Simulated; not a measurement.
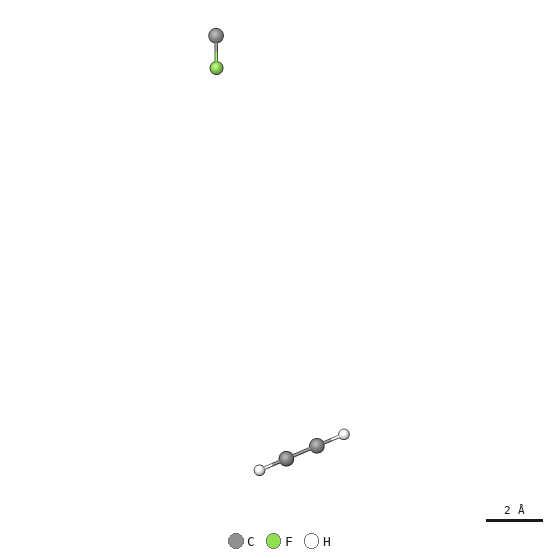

The picture shows a molecular structure as a ball-and-stick model. Every bond is drawn as one stick, whatever its order.

State: charge +1, singlet. The geometry was computed by an optimisation with PBE0-D4/def2-TZVP. No frequency run is at hand to confirm it as a minimum.

> Which formula does it have?

C3H2F(+), 6 atoms: 3 carbon, 2 hydrogen and 1 fluorine. Judged by distances it falls into 2 fragments: C2H2, CF.

> How many bonds of each kind are drawn?

2 C–H, 1 C–C, 1 C–F. Sticks follow a distance rule.

Time and hardware: the PBE0-D4/def2-TZVP run behind this (6 atoms in its input) took 1.7 min of wall time on 2 threads of Intel Xeon 6975P-C. The host was shared with other jobs. The program was a development build.
